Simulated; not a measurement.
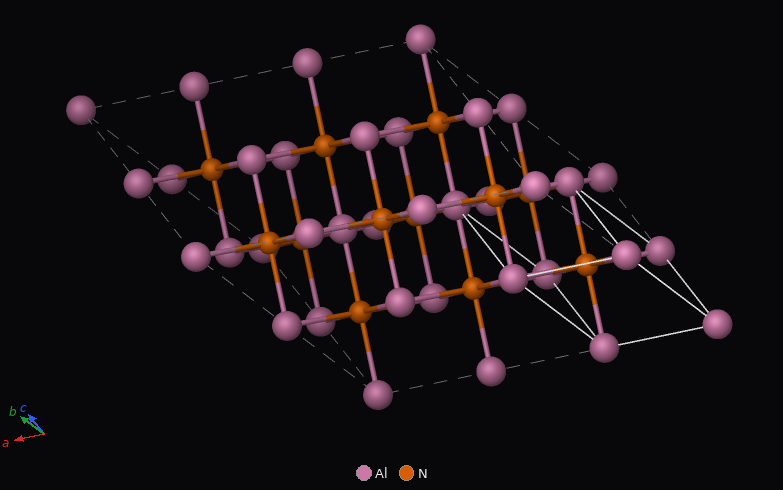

This ball-and-stick model is shown from a general direction. The solid box is one simulation cell, and 3×2×2 cells are shown.

The input file of the run:
```yaml
crystal:
  lattice:
    - [0.0153903006, 2.0140700682, 2.0140700682]
    - [2.0140700682, 0.0153903006, 2.0140700682]
    - [2.0140700682, 2.0140700682, 0.0153903006]
  atoms:
    - { symbol: Al, position: [0.0, 0.0, 0.0] }
    - { symbol: "N", position: [0.5, 0.5, 0.5] }
kpoints:
  mp_grid: { grid: [10, 10, 10] }
hamiltonian:
  xc: r2scan
scf:
  occupations: { method: fixed }
dielectric: {}
```
Run as:
```sh
dft run input.yaml --threads 2 --pin off --max-ram 29491MiB --backend cpu --events-out ev --progress --plain --runs-dir out
```

Theory: DFT, r2SCAN, plane waves, PAW. Numerical settings: a cutoff energy of 500 eV, k-points on a 10×10×10 grid, no spin polarisation.

Question: How large a gap does the method give, if there is one?

Answer: An insulator at this level, with a gap of 5.60 eV, indirect; the smallest direct gap is 6.75 eV.

Question: What is the electronic dielectric constant?

Answer: ε∞ averages 4.7.

Origin of the cell: a structure type filled with these elements by a generator (whether the compound takes this form wasn't checked). The cell was then strained or its atoms displaced on purpose. The program was used for an electronic-structure calculation on it.

The run behind this (2 atoms in its input) needed 20 s (wall time) on 2 threads of AMD EPYC 7R13 (Zen 3), with a peak memory of 0.76 GiB. The host was shared, so the time is rough. The program was a development build.
